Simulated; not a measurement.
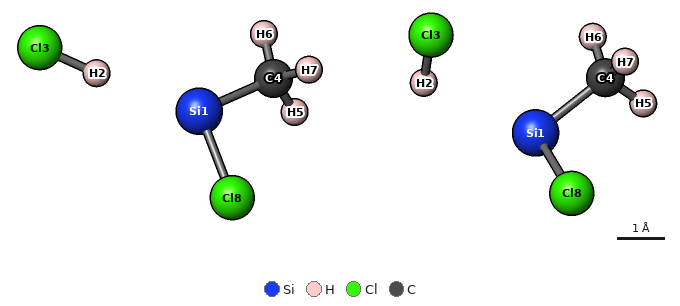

Two geometries of CH₄Cl₂Si, drawn at one scale. One is the start of a relaxation, the other its converged end. The picture is a ball-and-stick view, seen from a free direction.

The calculation used an electronic-structure code, RKS PBE/6-31G*. (no spin polarisation; force threshold 0.03 eV/Å; at most 50 steps)

Which of the two is the end point?

Answer. The left one is the relaxed one. The run was meant to prepare an end point of a later path (reaction) calculation, from a guessed geometry; whether the relaxed structure still is that end point isn't judged here. After 22 accepted moves (25 points after the start) the energy has fallen by 0.116 eV. Largest force component: 0.55 eV/Å at the start, 0.0088 eV/Å at the end. The line search rejected the trial steps at points 5, 12, 15 of the run, counted from 0. The atom that moves furthest after the best rigid fit is Cl3 (1.19 Å). Largest moves by element: Cl 1.19 Å, Si 0.73 Å, H 0.57 Å, C 0.17 Å. Some distances before and after: Si1–Cl8 2.125 → 2.108 Å, Si1–C4 1.911 → 1.903 Å, H2–Cl3 1.343 → 1.335 Å, C4–H7 1.103 → 1.107 Å. Bond angles that change, for instance: Si1–C4–H7 113.3° → 109.8°, Si1–C4–H5 108.2° → 111.7°.

Limits of the set-up: the start holds two separate molecules, 2.7 Å apart at their closest, whose relative position is a soft coordinate and is computed without a dispersion correction.

Timing: the PBE/6-31G* relaxation behind this (8 atoms in its input) needed 76 s of wall time on one thread of Arm Neoverse V1, with a peak memory of 0.12 GiB. Launch command: `dft run input.yaml --threads 1 --pin off --max-ram 2048MiB --backend cpu --events-out ev --progress --plain --runs-dir out`. The host was shared, and the program was a development build.
